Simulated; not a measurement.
# Se2: ladder of basis sets

The task is a ladder of basis sets, for Se2.

All numbers are computed with the Python package of the program. The levels of theory stand in the script.

## (1) Starting point

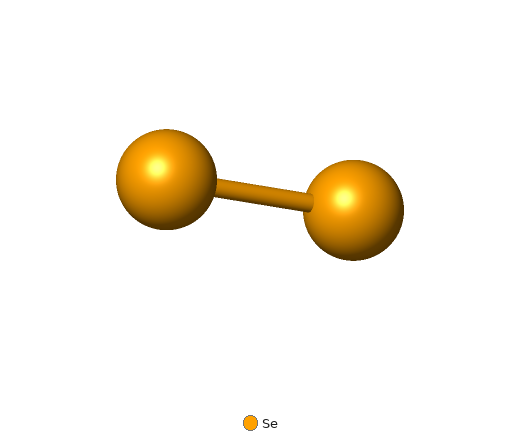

The starting structure, viewed from a chosen angle; selenium orange.

The script holds or builds the structure itself.

## (2) The code

File run_basis.py:

```python
import warnings

import dft
from ase import Atoms

warnings.simplefilter("ignore", dft.DeckWarning)

atoms = Atoms(["Se", "Se"], positions=[
    [0.0, 0.0, 0.0],
    [0.0, 0.0, 2.23],
])
molecule = dft.Crystal.molecule_from_ase(atoms)

job = (
    molecule.calculation()
    .functional("pbe0", dispersion="d4")
    .spin("collinear", total=2)
)

energies = {}
for basis in ["cc-pVDZ", "cc-pVTZ"]:
    data = job.basis(gaussian=basis).run(threads=1, backend="cpu").report
    size = data["n_frozen"] + data["n_occupied"][0] + data["n_virtual"][0]
    energies[basis] = (data["reference_energy_ev"] / 27.211386246, data["free_energy_ev"] / 27.211386246)
    print(f"{basis:14s} {size:4d} orbitals  reference {energies[basis][0]:14.6f} Ha  total {energies[basis][1]:14.6f} Ha")

last = energies["cc-pVTZ"][1]
for basis, (_, total) in energies.items():
    print(f"{basis:14s} lies {27.211386 * (total - last):9.4f} eV above cc-pVTZ")
```

## (3) The input behind the calls

The engine receives this input (first run):

```yaml
crystal:
  periodic: [false, false, false]
  atoms:
    - { symbol: Se, position_ang: [0.0, 0.0, 0.0] }
    - { symbol: Se, position_ang: [0.0, 0.0, 2.23] }
basis:
  gaussian:
    orbitals: cc-pVDZ
hamiltonian:
  xc: pbe0
  dispersion: d4
magnetization:
  spin_polarized: true
  initial_magnetization: 2.0
```

## (4) Launch

Run with:

```bash
$ python run_basis.py
```

What it wrote:

```text
cc-pVDZ          54 orbitals  reference   -4802.487548 Ha  total   -4802.488941 Ha
cc-pVTZ          86 orbitals  reference   -4802.633642 Ha  total   -4802.635035 Ha
cc-pVDZ        lies    3.9754 eV above cc-pVTZ
cc-pVTZ        lies    0.0000 eV above cc-pVTZ
```

It took 7.4 s on 1 thread of Arm Neoverse V1, shared host; peak memory 0.27 GiB.

## (5) What changed from run to run

The engine's inputs for the other runs:

Run 2, against run 1:

```diff
@@ -8 +8 @@
-    orbitals: cc-pVDZ
+    orbitals: cc-pVTZ
```

## (6) The engine's runs

The 2 runs, in the order started:

| run | basis | energy (eV) | <S²> | SCF cycles | CPU time (s) |
| --- | --- | --- | --- | --- | --- |
| 1 | cc-pVDZ | -130682.3815 | 2.00 | 13 | 2.4 |
| 2 | cc-pVTZ | -130686.3569 | 2.01 | 16 | 4.5 |

## (7) Outcome

```
     quantity  value
runs compared      2
```

In words: Against cc-pVDZ: cc-pVTZ -146.1 mHa. The last step alone is -146.09 mHa. From the first set to the last the time grows from 2.4 to 4.5 s. The drop along the ladder measures the basis error, and is no property of the molecule. The geometry is a force-field or estimated start, not a minimum of this method, and the last set is no limit. Much of the fall in a total is atomic energy, which cancels in bond and reaction energies. The species is open-shell (spin multiplicity 3). Total less reference energy is the dispersion correction. The spin state was assumed, and another may lie lower.
